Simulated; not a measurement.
# NiC3: one candidate structure, part 2 of 4

Aim: relax NiC3 from this start, BiF3 (D0_3) type (Fm-3m, No. 225), and see where it ends.

DFT PBE, scalar-relativistic, plane waves, PAW.

## 3. Rough relaxation on the coarse mesh

Contents of input.yaml:

```yaml
crystal:
  lattice:
    - [0.0, 2.6461118928, 2.6461118928]
    - [2.6461118928, 0.0, 2.6461118928]
    - [2.6461118928, 2.6461118928, 0.0]
  atoms:
    - { symbol: Ni, position: [0.0, 0.0, 0.0] }
    - { symbol: C, position: [0.5, 0.5, 0.5] }
    - { symbol: C, position: [0.25, 0.25, 0.25] }
    - { symbol: C, position: [0.75, 0.75, 0.75] }
basis:
  ecutwfc: 420
kpoints:
  mp_grid: { grid: [6, 6, 6] }
hamiltonian:
  xc: pbe
scf:
  occupations: { method: gaussian, width: 0.1 }
  lower_state_search: "off"
output:
  forces: true
  stress: true
  eigenvalues: true
relax:
  adjacent_minimum: "off"
  f_tol: 0.04
  max_steps: 70
  cell: { stress_tol: 0.4 }
```

The run is started by

```console
$ dft run input.yaml --threads 1 --pin off --max-ram 2560MiB --backend cpu --events-out ev --progress --plain --runs-dir out
```

The log of the run:

```text
Warning: RAYON_NUM_THREADS=1 ignored (pool sized by the plan → 1); use --threads N
Engine: dft, x86_64-unknown-linux-gnu
Pseudopotentials: kind: paw
Pseudopotential: Ni, paw, valence charge 18, recommended cutoff 420 eV (normal), Ni.paw
Pseudopotential: C, paw, valence charge 4, recommended cutoff 420 eV (normal), C.paw
Functional definition: PBE
  parameter kappa = 0.804
  parameter beta = 0.06672455060314922
  exchange = pbe_x(kappa = kappa, mu = beta*pi^2/3)
  correlation = pbe_c(beta = beta)
Crystal: 4 atoms, lattice volume = 37.056 Å³
Basis set: ecut = 420 eV, 725 PW (Γ), exchange–correlation on 54×54×54 points (8 copies of the dense FFT grid, shifted against one another)
Bands: 19, of which v1, the nominal top of the filled ones, is band 15 counted from 1 (14 counted from 0)
Symmetry: 48 space group operations
Space group: Fm-3m (ITA 225), of the structure as read, at distance tolerance 3.3e-5 Å
k-points: 16 of 216
Non-local potential: Ni, projectors of the file, l = 0: 3, l = 1: 2, l = 2: 3, l = 3: 1
Non-local potential: C, projectors of the file, l = 0: 2, l = 1: 2, l = 2: 1
PAW form: soft (Blöchl's): semilocal exchange-correlation on the pseudo side does not see the compensation charge
PAW one-centre angular grid: Ni, 590 points (default); XC on 64 Gauss nodes
PAW one-centre angular grid: C, 110 points (default); XC on 64 Gauss nodes
Initial density: superposition of atomic densities (neutral atoms: chi_scale 0, normalization atom), corrected by the library's trained network
Initial wavefunctions: pseudopotential atomic-orbital guess
Functional: x = pbe(κ = 0.804, μ = 0.2195149727645171), c = pbe(β = 0.06672455060314922)
SCF iter   1: F=—  HF=-6580.085819 eV  |F-HF|=—  |Δ(HF+E_count)|=         —  Δρ=3.51e-2  dr2=4.23e-1  ethr=1.77e-3  ⟨swp⟩=4.0  Hψ=1176  notcnv=0
preconditioner: auto → none  [insulator: Δε(μ)=0.135 eV  Ē_g=6.511 eV  σ=0.100 eV  W_gap=0.66  n_scr=14 (ndim 8)  ℏωp=28.6 eV  f_vac=0.000  D(μ)=1.53/eV (n_scr^D=14)  ε∞_Penn≈20.3]
SCF iter   2: F=—  HF=-6580.055772 eV  |F-HF|=—  |Δ(HF+E_count)|=   3.00e-2  Δρ=9.25e-3  dr2=3.68e-2  ethr=1.41e-3  ⟨swp⟩=1.9  Hψ=466  notcnv=0
SCF iter   3: F=—  HF=-6580.052565 eV  |F-HF|=—  |Δ(HF+E_count)|=   3.21e-3  Δρ=2.25e-3  dr2=1.40e-3  ethr=1.23e-4  ⟨swp⟩=1.0  Hψ=304  notcnv=0
SCF iter   4: F=—  HF=-6580.052519 eV  |F-HF|=—  |Δ(HF+E_count)|=   4.61e-5  Δρ=4.24e-4  dr2=1.71e-5  ethr=4.66e-6  ⟨swp⟩=1.8  Hψ=345  notcnv=0
SCF iter   5: F=—  HF=-6580.052525 eV  |F-HF|=—  |Δ(HF+E_count)|=   6.12e-6  Δρ=7.57e-5  dr2=1.22e-6  ethr=5.69e-8  ⟨swp⟩=2.3  Hψ=528  notcnv=0
SCF iter   6: F=-6580.052526 eV  HF=-6580.052526 eV  |F-HF|=5.97e-9  |Δ(HF+E_count)|=   3.25e-7  Δρ=5.20e-6  dr2=1.59e-9  ethr=3.33e-10  ⟨swp⟩=5.1  Hψ=1335  notcnv=0
SCF 1 converged in 6 iterations: F = -6580.052526 eV  dr2 = 1.59e-9
relax step   1: F+E_penalty+E_count = -6580.05252562 eV  Δ(F+E_penalty+E_count) = +0.000e0 eV  max|allowed force component| = 3.238e-17 eV/Å  Δτ_max = 0.0000 Å  P = -22.879 GPa  Ω = 37.056 Å³  (6 SCF iters, dr2 threshold 1.00e-7 eV, accepted)
Crystal: 4 atoms, lattice volume = 33.128 Å³
Basis set: ecut = 420 eV, 645 PW (Γ), exchange–correlation on 54×54×54 points (8 copies of the dense FFT grid, shifted against one another)
Initial density: handed on by an earlier stage of this run
Initial wavefunctions: those handed on with the density
iter 1 solved again at ethr=9.25e-5 eV; its pass at ethr=3.10e-3 eV (dr2=2.77e-2 eV) is discarded
SCF iter   1: F=—  HF=-6580.463224 eV  |F-HF|=—  |Δ(HF+E_count)|=         —  Δρ=9.00e-3  dr2=2.80e-2  ethr=9.25e-5  ⟨swp⟩=1.0  Hψ=1713  notcnv=0
preconditioner: auto → none  [insulator: Δε(μ)=0.109 eV  Ē_g=7.058 eV  σ=0.100 eV  W_gap=0.51  n_scr=14 (ndim 8)  ℏωp=30.3 eV  f_vac=0.000  D(μ)=1.78/eV (n_scr^D=14)  ε∞_Penn≈19.4]
SCF iter   2: F=—  HF=-6580.458086 eV  |F-HF|=—  |Δ(HF+E_count)|=   5.14e-3  Δρ=4.10e-3  dr2=2.93e-3  ethr=9.25e-5  ⟨swp⟩=2.0  Hψ=391  notcnv=0
SCF iter   3: F=—  HF=-6580.457877 eV  |F-HF|=—  |Δ(HF+E_count)|=   2.08e-4  Δρ=6.73e-4  dr2=7.14e-5  ethr=9.76e-6  ⟨swp⟩=1.2  Hψ=316  notcnv=0
SCF iter   4: F=—  HF=-6580.457892 eV  |F-HF|=—  |Δ(HF+E_count)|=   1.48e-5  Δρ=3.27e-4  dr2=1.88e-5  ethr=2.38e-7  ⟨swp⟩=2.1  Hψ=496  notcnv=0
iter 5 did not close the SCF: its close was put off for the readings that it lacked (scf_convergence_deferred on its scf_iter line)
SCF iter   5: F=-6580.457891 eV  HF=-6580.457891 eV  |F-HF|=3.62e-8  |Δ(HF+E_count)|=   5.82e-7  Δρ=2.25e-5  dr2=5.94e-8  ethr=6.27e-8  ⟨swp⟩=2.2  Hψ=409  notcnv=0
SCF iter   6: F=-6580.457891 eV  HF=-6580.457891 eV  |F-HF|=4.86e-9  |Δ(HF+E_count)|=   4.07e-8  Δρ=4.59e-6  dr2=4.98e-9  ethr=1.98e-10  ⟨swp⟩=2.2  Hψ=1071  notcnv=0
SCF 2 converged in 6 iterations: F = -6580.457891 eV  dr2 = 4.98e-9
relax step   2: F+E_penalty+E_count = -6580.45789142 eV  Δ(F+E_penalty+E_count) = -4.054e-1 eV  max|allowed force component| = 3.377e-16 eV/Å  Δτ_max = 0.0000 Å  P = -7.912 GPa  Ω = 33.128 Å³  energy of the carried Pulay correction = +9.336e-3 eV  (6 SCF iters, dr2 threshold 4.00e-7 eV, accepted)
Crystal: 4 atoms, lattice volume = 31.373 Å³
Basis set: ecut = 420 eV, 609 PW (Γ), exchange–correlation on 54×54×54 points (8 copies of the dense FFT grid, shifted against one another)
iter 1 solved again at ethr=6.49e-5 eV; its pass at ethr=3.10e-3 eV (dr2=1.95e-2 eV) is discarded
SCF iter   1: F=—  HF=-6580.497157 eV  |F-HF|=—  |Δ(HF+E_count)|=         —  Δρ=8.72e-3  dr2=1.98e-2  ethr=6.49e-5  ⟨swp⟩=1.0  Hψ=1677  notcnv=0
preconditioner: auto → none  [insulator: Δε(μ)=0.173 eV  Ē_g=7.384 eV  σ=0.100 eV  W_gap=0.71  n_scr=14 (ndim 8)  ℏωp=31.1 eV  f_vac=0.000  D(μ)=1.86/eV (n_scr^D=14)  ε∞_Penn≈18.7]
SCF iter   2: F=—  HF=-6580.494807 eV  |F-HF|=—  |Δ(HF+E_count)|=   2.35e-3  Δρ=3.51e-3  dr2=2.88e-3  ethr=6.49e-5  ⟨swp⟩=1.6  Hψ=324  notcnv=0
SCF iter   3: F=—  HF=-6580.494543 eV  |F-HF|=—  |Δ(HF+E_count)|=   2.64e-4  Δρ=4.33e-4  dr2=4.57e-5  ethr=9.59e-6  ⟨swp⟩=1.1  Hψ=306  notcnv=0
SCF iter   4: F=—  HF=-6580.494544 eV  |F-HF|=—  |Δ(HF+E_count)|=   1.65e-6  Δρ=1.03e-4  dr2=1.62e-6  ethr=1.52e-7  ⟨swp⟩=2.3  Hψ=462  notcnv=0
iter 5 did not close the SCF: its close was put off for the readings that it lacked (scf_convergence_deferred on its scf_iter line)
SCF iter   5: F=-6580.494544 eV  HF=-6580.494545 eV  |F-HF|=2.26e-7  |Δ(HF+E_count)|=   4.55e-7  Δρ=3.87e-5  dr2=2.22e-7  ethr=5.38e-9  ⟨swp⟩=2.3  Hψ=485  notcnv=0
SCF iter   6: F=-6580.494545 eV  HF=-6580.494545 eV  |F-HF|=2.90e-9  |Δ(HF+E_count)|=   1.87e-8  Δρ=5.55e-6  dr2=3.97e-9  ethr=7.38e-10  ⟨swp⟩=2.8  Hψ=1146  notcnv=0
SCF 3 converged in 6 iterations: F = -6580.494545 eV  dr2 = 3.97e-9
relax step   3: F+E_penalty+E_count = -6580.49454469 eV  Δ(F+E_penalty+E_count) = -3.665e-2 eV  max|allowed force component| = 3.007e-16 eV/Å  Δτ_max = 0.0000 Å  P = +2.545 GPa  Ω = 31.373 Å³  energy of the carried Pulay correction = +1.386e-2 eV  (6 SCF iters, dr2 threshold 4.00e-7 eV, accepted)
Crystal: 4 atoms, lattice volume = 31.783 Å³
iter 1 solved again at ethr=4.99e-6 eV; its pass at ethr=3.10e-3 eV (dr2=1.50e-3 eV) is discarded
SCF iter   1: F=—  HF=-6580.496661 eV  |F-HF|=—  |Δ(HF+E_count)|=         —  Δρ=2.42e-3  dr2=1.54e-3  ethr=4.99e-6  ⟨swp⟩=2.1  Hψ=1647  notcnv=0
preconditioner: auto → Kerker (q_TF=auto, 2.702 Å⁻¹)  [metal: Δε(μ)=0.115 eV  Ē_g=7.313 eV  σ=0.100 eV  W_gap=0.48  n_scr=14 (ndim 8)  ℏωp=30.9 eV  f_vac=0.000  D(μ)=1.89/eV (n_scr^D=14)]
SCF iter   2: F=—  HF=-6580.496528 eV  |F-HF|=—  |Δ(HF+E_count)|=   1.33e-4  Δρ=1.13e-3  dr2=3.58e-4  ethr=4.99e-6  ⟨swp⟩=1.0  Hψ=304  notcnv=0
SCF iter   3: F=—  HF=-6580.496467 eV  |F-HF|=—  |Δ(HF+E_count)|=   6.06e-5  Δρ=1.73e-4  dr2=6.55e-6  ethr=1.19e-6  ⟨swp⟩=2.1  Hψ=382  notcnv=0
SCF iter   4: F=—  HF=-6580.496467 eV  |F-HF|=—  |Δ(HF+E_count)|=   9.07e-8  Δρ=5.97e-5  dr2=6.41e-7  ethr=2.18e-8  ⟨swp⟩=2.0  Hψ=392  notcnv=0
iter 5 did not close the SCF: its close was put off for the readings that it lacked (scf_convergence_deferred on its scf_iter line)
SCF iter   5: F=-6580.496467 eV  HF=-6580.496467 eV  |F-HF|=1.81e-9  |Δ(HF+E_count)|=   2.99e-8  Δρ=9.42e-6  dr2=1.48e-8  ethr=2.14e-9  ⟨swp⟩=1.2  Hψ=316  notcnv=0
SCF iter   6: F=-6580.496467 eV  HF=-6580.496467 eV  |F-HF|=2.22e-10  |Δ(HF+E_count)|=   5.25e-9  Δρ=2.67e-6  dr2=1.27e-9  ethr=4.95e-11  ⟨swp⟩=1.6  Hψ=958  notcnv=0
SCF 4 converged in 6 iterations: F = -6580.496467 eV  dr2 = 1.27e-9
relax step   4: F+E_penalty+E_count = -6580.49646722 eV  Δ(F+E_penalty+E_count) = -1.923e-3 eV  max|allowed force component| = 2.729e-16 eV/Å  Δτ_max = 0.0000 Å  P = -0.170 GPa  Ω = 31.783 Å³  energy of the carried Pulay correction = +1.278e-2 eV  (6 SCF iters, dr2 threshold 4.00e-7 eV, accepted)
Basis set: ecut = 420 eV, 609 PW (Γ), exchange–correlation on 48×48×48 points (8 copies of the dense FFT grid, shifted against one another)
Initial wavefunctions: pseudopotential atomic-orbital guess (no wavefunctions were taken with the density)
iter 1 solved again at ethr=3.20e-8 eV; its pass at ethr=3.10e-3 eV (dr2=9.61e-6 eV) is discarded
SCF iter   1: F=—  HF=-6580.489674 eV  |F-HF|=—  |Δ(HF+E_count)|=         —  Δρ=4.48e-4  dr2=1.07e-5  ethr=3.20e-8  ⟨swp⟩=3.0  Hψ=2154  notcnv=0
preconditioner: auto → none  [insulator: Δε(μ)=0.123 eV  Ē_g=7.311 eV  σ=0.100 eV  W_gap=0.51  n_scr=14 (ndim 8)  ℏωp=30.9 eV  f_vac=0.000  D(μ)=1.89/eV (n_scr^D=14)  ε∞_Penn≈18.9]
SCF iter   2: F=—  HF=-6580.489704 eV  |F-HF|=—  |Δ(HF+E_count)|=   3.01e-5  Δρ=2.98e-4  dr2=8.17e-6  ethr=3.20e-8  ⟨swp⟩=2.0  Hψ=545  notcnv=0
SCF iter   3: F=—  HF=-6580.489706 eV  |F-HF|=—  |Δ(HF+E_count)|=   2.00e-6  Δρ=1.21e-4  dr2=2.65e-6  ethr=2.72e-8  ⟨swp⟩=2.1  Hψ=475  notcnv=0
SCF iter   4: F=—  HF=-6580.489707 eV  |F-HF|=—  |Δ(HF+E_count)|=   1.42e-6  Δρ=1.31e-5  dr2=1.41e-8  ethr=8.84e-9  ⟨swp⟩=2.2  Hψ=433  notcnv=0
iter 5 did not close the SCF: its close was put off for the readings that it lacked (scf_convergence_deferred on its scf_iter line)
SCF iter   5: F=-6580.489707 eV  HF=-6580.489707 eV  |F-HF|=4.89e-10  |Δ(HF+E_count)|=   1.77e-8  Δρ=1.53e-6  dr2=5.34e-10  ethr=4.69e-11  ⟨swp⟩=2.5  Hψ=553  notcnv=0
SCF iter   6: F=-6580.489707 eV  HF=-6580.489707 eV  |F-HF|=1.27e-11  |Δ(HF+E_count)|=  1.82e-11  Δρ=3.46e-7  dr2=1.99e-11  ethr=1.78e-12  ⟨swp⟩=2.4  Hψ=947  notcnv=0
SCF 5 converged in 6 iterations: F = -6580.489707 eV  dr2 = 1.99e-11
relax step   5: F+E_penalty+E_count = -6580.48970707 eV  Δ(F+E_penalty+E_count) = +6.760e-3 eV  max|allowed force component| = 2.729e-16 eV/Å  Δτ_max = 0.0000 Å  P = -0.487 GPa  Ω = 31.783 Å³  stress off target by 4.87e-1 GPa  SCF on the basis re-selected at this cell (its energy is not comparable with the rows above)  (6 SCF iters)
basis re-selected at this cell: Δ(F+E_penalty+E_count) = +6.760e-3 eV, ΔP = -0.317 GPa vs the last step (what re-selecting the basis moved, of the pressure what is left beyond the Pulay correction that the steps carried, after the strain that the cell walked since its last selection, with what the two solves' SCF thresholds leave and, on support functions, any second-order correction that the steps lacked; it is no measure of the basis error at this ecutwfc). The dense FFT grid was sized anew with the basis: this SCF ran on 24×24×24 points, the steps before it on 27×27×27, so part of this shift can come from that change (see relax.cell in the input reference). This SCF's stress stands 4.87e-1 GPa from its target on what of the cell is left free (relax.cell.stress_tol is 4.00e-1 GPa) and its largest allowed force component is 2.73e-16 eV/Å (relax.f_tol is 4.00e-2 eV/Å): not within both, so this SCF does not close the relaxation
Crystal: 4 atoms, lattice volume = 31.708 Å³
iter 1 solved again at ethr=1.62e-7 eV; its pass at ethr=3.10e-3 eV (dr2=4.86e-5 eV) is discarded
SCF iter   1: F=—  HF=-6580.489982 eV  |F-HF|=—  |Δ(HF+E_count)|=         —  Δρ=4.31e-4  dr2=4.83e-5  ethr=1.62e-7  ⟨swp⟩=2.1  Hψ=1606  notcnv=0
preconditioner: auto → none  [insulator: Δε(μ)=0.129 eV  Ē_g=7.325 eV  σ=0.100 eV  W_gap=0.54  n_scr=14 (ndim 8)  ℏωp=30.9 eV  f_vac=0.000  D(μ)=1.89/eV (n_scr^D=14)  ε∞_Penn≈18.8]
SCF iter   2: F=—  HF=-6580.489997 eV  |F-HF|=—  |Δ(HF+E_count)|=   1.47e-5  Δρ=1.73e-4  dr2=7.40e-6  ethr=1.61e-7  ⟨swp⟩=1.2  Hψ=310  notcnv=0
iter 3 did not close the SCF: its close was put off for the readings that it lacked (scf_convergence_deferred on its scf_iter line)
SCF iter   3: F=-6580.489996 eV  HF=-6580.489996 eV  |F-HF|=5.60e-8  |Δ(HF+E_count)|=   6.58e-7  Δρ=2.01e-5  dr2=9.56e-8  ethr=2.47e-8  ⟨swp⟩=1.1  Hψ=306  notcnv=0
iter 4 did not close the SCF: its close was put off for the readings that it lacked (scf_convergence_deferred on its scf_iter line)
SCF iter   4: F=-6580.489996 eV  HF=-6580.489996 eV  |F-HF|=9.30e-10  |Δ(HF+E_count)|=   1.22e-8  Δρ=3.40e-6  dr2=8.38e-10  ethr=3.19e-10  ⟨swp⟩=2.3  Hψ=430  notcnv=0
iter 5 did not close the SCF: its close was put off for the readings that it lacked (scf_convergence_deferred on its scf_iter line)
SCF iter   5: F=-6580.489996 eV  HF=-6580.489996 eV  |F-HF|=1.35e-10  |Δ(HF+E_count)|=   1.01e-9  Δρ=8.60e-7  dr2=1.37e-10  ethr=2.79e-12  ⟨swp⟩=2.0  Hψ=490  notcnv=0
SCF iter   6: F=-6580.489996 eV  HF=-6580.489996 eV  |F-HF|=1.27e-11  |Δ(HF+E_count)|=  4.18e-11  Δρ=2.74e-7  dr2=1.99e-11  ethr=1.00e-12  ⟨swp⟩=1.1  Hψ=882  notcnv=0
SCF 6 converged in 6 iterations: F = -6580.489996 eV  dr2 = 1.99e-11
relax step   6: F+E_penalty+E_count = -6580.48999639 eV  Δ(F+E_penalty+E_count) = -2.893e-4 eV  max|allowed force component| = 3.169e-16 eV/Å  Δτ_max = 0.0000 Å  P = -0.006 GPa  Ω = 31.708 Å³  energy of the carried Pulay correction = +1.748e-4 eV  (6 SCF iters, dr2 threshold 4.00e-7 eV, accepted)
iter 1 solved again at ethr=5.65e-9 eV; its pass at ethr=3.10e-3 eV (dr2=1.70e-6 eV) is discarded
SCF iter   1: F=—  HF=-6580.489651 eV  |F-HF|=—  |Δ(HF+E_count)|=         —  Δρ=1.96e-5  dr2=2.10e-8  ethr=5.65e-9  ⟨swp⟩=3.0  Hψ=2176  notcnv=0
preconditioner: auto → none  [insulator: Δε(μ)=0.127 eV  Ē_g=7.326 eV  σ=0.100 eV  W_gap=0.53  n_scr=14 (ndim 8)  ℏωp=30.9 eV  f_vac=0.000  D(μ)=1.90/eV (n_scr^D=14)  ε∞_Penn≈18.8]
SCF iter   2: F=—  HF=-6580.489671 eV  |F-HF|=—  |Δ(HF+E_count)|=   1.99e-5  Δρ=1.13e-5  dr2=9.32e-9  ethr=7.01e-11  ⟨swp⟩=2.0  Hψ=547  notcnv=0
iter 3 did not close the SCF: its close was put off for the readings that it lacked (scf_convergence_deferred on its scf_iter line)
SCF iter   3: F=-6580.489671 eV  HF=-6580.489671 eV  |F-HF|=2.30e-9  |Δ(HF+E_count)|=   1.22e-8  Δρ=3.26e-6  dr2=1.84e-9  ethr=3.11e-11  ⟨swp⟩=2.0  Hψ=452  notcnv=0
iter 4 did not close the SCF: its close was put off for the readings that it lacked (scf_convergence_deferred on its scf_iter line)
SCF iter   4: F=-6580.489671 eV  HF=-6580.489671 eV  |F-HF|=4.55e-12  |Δ(HF+E_count)|=  1.76e-10  Δρ=5.17e-7  dr2=2.56e-11  ethr=6.13e-12  ⟨swp⟩=2.3  Hψ=455  notcnv=0
iter 5 did not close the SCF: its close was put off for the readings that it lacked (scf_convergence_deferred on its scf_iter line)
SCF iter   5: F=-6580.489671 eV  HF=-6580.489671 eV  |F-HF|=9.09e-13  |Δ(HF+E_count)|=  1.82e-11  Δρ=6.68e-8  dr2=6.59e-13  ethr=1.00e-12  ⟨swp⟩=1.0  Hψ=304  notcnv=0
iter 6 did not close the SCF: its close was put off for the readings that it lacked (scf_convergence_deferred on its scf_iter line)
SCF iter   6: F=-6580.489671 eV  HF=-6580.489671 eV  |F-HF|=0.00e0  |Δ(HF+E_count)|=    0.00e0  Δρ=9.22e-9  dr2=9.76e-15  ethr=1.00e-12  ⟨swp⟩=1.0  Hψ=304  notcnv=0
SCF iter   7: F=-6580.489671 eV  HF=-6580.489671 eV  |F-HF|=1.82e-12  |Δ(HF+E_count)|=  3.64e-12  Δρ=1.64e-9  dr2=1.85e-16  ethr=1.00e-12  ⟨swp⟩=1.2  Hψ=676  notcnv=0
SCF 7 converged in 7 iterations: F = -6580.489671 eV  dr2 = 1.85e-16
relax step   7: F+E_penalty+E_count = -6580.48967116 eV  Δ(F+E_penalty+E_count) = +3.252e-4 eV  max|allowed force component| = 3.215e-16 eV/Å  Δτ_max = 0.0000 Å  P = -0.012 GPa  Ω = 31.708 Å³  stress off target by 1.23e-2 GPa  SCF on the basis re-selected at this cell (its energy is not comparable with the rows above)  (7 SCF iters)
basis re-selected at this cell: Δ(F+E_penalty+E_count) = +3.252e-4 eV, ΔP = -0.006 GPa vs the last step (what re-selecting the basis moved, of the pressure what is left beyond the Pulay correction that the steps carried, after the strain that the cell walked since its last selection, with what the two solves' SCF thresholds leave and, on support functions, any second-order correction that the steps lacked; it is no measure of the basis error at this ecutwfc). This SCF's stress stands 1.23e-2 GPa from its target on what of the cell is left free (relax.cell.stress_tol is 4.00e-1 GPa) and its largest allowed force component is 3.22e-16 eV/Å (relax.f_tol is 4.00e-2 eV/Å): within both
SCF converged after 7 iterations
Free energy (F): -6580.489671 eV
Harris-Foulkes:  -6580.489671 eV  (|F-HF|=1.82e-12)
Internal energy: -6580.480188 eV  (E = F + TS)
E sigma→0 (E₀):  -6580.484930 eV
Entropy (-TS):   -0.009483 eV (-2.371 meV/atom)
Fermi energy:    13.685103 eV
--- Per-component energies (eV) ---
  E_band       = -300.475287
  E_kinetic    = 517.361519
  E_local      = -4381.894274  (includes V_loc(G=0)·N_el)
  E_nonlocal   = 722.950857
  E_hartree    = 1830.588248
  E_xc         = -223.805755
  E_vxc        = -281.235031  (∫ρ·V_xc dr)
  E_paw        = -1922.272313  (= ΣΔE_a)
  E_vpaw       = -538.835390  (= ΣTr[D̂ρ^β])
  E_aug_tail   = 0.000536  (compensation charges beyond the density's cutoff)
  E_ewald      = -3123.409006
  E_smearing   = -0.009483  (= −TS)
  E_closure    = 0.000000  (closes the sum)
  Σ components = -6580.489671   (vs F -6580.489671, Δ=0.00e0)
--- Forces (eV/Å), atoms counted from 1 ---
  atom   1  Ni    -0.00000000     0.00000000     0.00000000
  atom   2  C      0.00000000    -0.00000000     0.00000000
  atom   3  C      0.00000000     0.00000000     0.00000000
  atom   4  C     -0.00000000    -0.00000000    -0.00000000
  max |Σ_I F_I| component: 4.63e-17 eV/Å
--- Stress (GPa, compression-positive) ---
       -0.012272      -0.000000      -0.000000
       -0.000000      -0.012272      -0.000000
       -0.000000      -0.000000      -0.012272
  P = ⅓ Tr σ = -0.0123 GPa (-0.123 kbar)
--- Band table (eV; the first three rows and the last of 16) ---
  k-point 0: bands = ["-90.2099", "-50.6122", "-50.6122", "-50.6122", "-3.4448", "7.5996", "8.2487", "8.2487", "8.2487", "10.0146", "11.1683", "11.1683", "11.2686", "11.2686", "11.2686", "14.9419", "14.9419", "14.9419", "15.9047"]
  k-point 1: bands = ["-90.2099", "-50.6130", "-50.6123", "-50.6123", "-3.0310", "5.5205", "8.1998", "8.1998", "8.3284", "10.2855", "10.3082", "10.3082", "12.4302", "12.4302", "12.5746", "13.9442", "14.1049", "14.1049", "16.6210"]
  k-point 2: bands = ["-90.2098", "-50.6146", "-50.6126", "-50.6126", "-1.8290", "2.8009", "7.5510", "7.9277", "7.9277", "10.3858", "10.3858", "10.9608", "12.4725", "12.7251", "12.7251", "13.2391", "13.2391", "15.7592", "17.9044"]
  k-point 15: bands = ["-90.2098", "-50.6149", "-50.6140", "-50.6135", "1.4844", "1.5230", "2.7375", "5.7681", "8.5231", "10.4370", "10.8666", "11.3689", "11.9080", "12.5242", "13.2297", "14.4682", "16.5094", "16.8566", "17.5202"]
--- Relaxed structure (5 steps of the walk, 5 accepted, 2 SCFs on fresh bases) ---
  F+E_penalty+E_count = -6580.48967116 eV   max|allowed force component| = 3.215e-16 eV/Å   (the final SCF, on the basis selected at the relaxed cell)
  cell:  # Å, volume = 31.7085 Å³
    - [-1.0190744065791194e-34, 2.512166068859127, 2.512166068859127]
    - [2.512166068859127, 1.5031347497041992e-33, 2.512166068859127]
    - [2.512166068859127, 2.512166068859127, 1.070028126908074e-33]
  atoms:
    - { symbol: Ni, position: [-4.678441454507146e-34, 4.905415698723481e-34, 3.97027233554825e-34] }
    - { symbol: C, position: [0.5, 0.5, 0.5] }
    - { symbol: C, position: [0.25, 0.25, 0.25] }
    - { symbol: C, position: [0.75, 0.75, 0.75] }
```

Wall time 3.5 s (1 thread of Intel Xeon 6975P-C (Granite Rapids), shared host); peak memory 0.35 GiB.

Relaxation path:

| step | E - E(step 1) (eV/cell) | largest force component (eV/Å) | pressure (GPa) | volume (Å³) |
| --- | --- | --- | --- | --- |
| 1 | 0.0000 | 0.0000 | -22.88 | 37.06 |
| 2 | -0.4054 | 0.0000 | -7.91 | 33.13 |
| 3 | -0.4420 | 0.0000 | 2.54 | 31.37 |
| 4 | -0.4439 | 0.0000 | -0.17 | 31.78 |
| 5 | -0.4372 | 0.0000 | -0.49 | 31.78 |
| 6 | -0.4375 | 0.0000 | -0.01 | 31.71 |
| 7 | -0.4371 | 0.0000 | -0.01 | 31.71 |

Step 1 is the start. Steps 5, 7 each repeat the geometry before them on a plane-wave basis chosen anew, so the energy can jump there without any move.

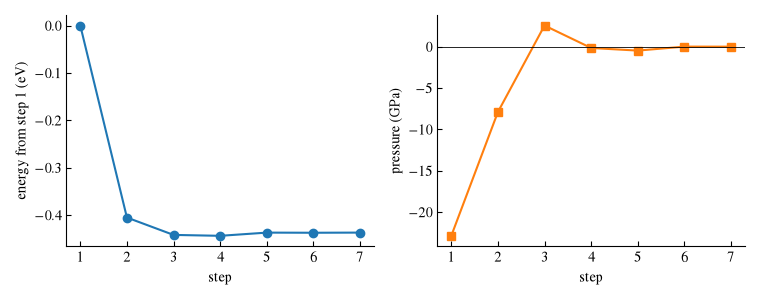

Energy and pressure along the relaxation.

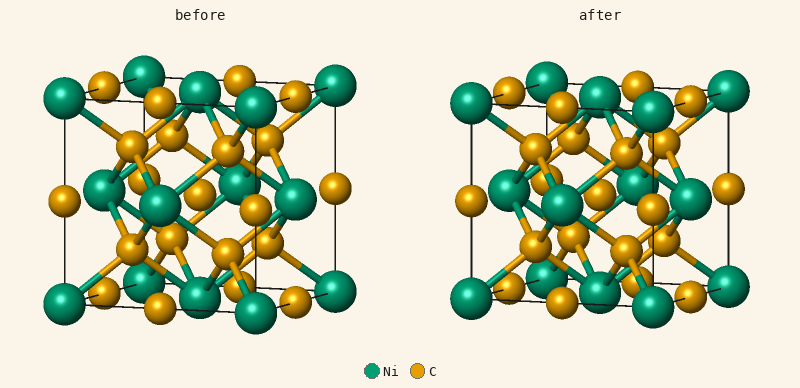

Before and after, at one scale.

Lengths and angles in the start's conventional setting:

|  | before | after | change |
| --- | --- | --- | --- |
| a (Å) | 5.292 | 5.024 | -5.1 % |
| b (Å) | 5.292 | 5.024 | -5.1 % |
| c (Å) | 5.292 | 5.024 | -5.1 % |
| volume (Å³/atom) | 9.26 | 7.93 | -14.4 % |
| shortest distance (Å) | 2.292 | 2.176 | -5.1 % |
| space group (0.01 Å) | Fm-3m | Fm-3m | same |

Forces and stress were held to the start's 48 operations: a distortion of lower symmetry was not tested.

(Part 2 of 4 ends here.)
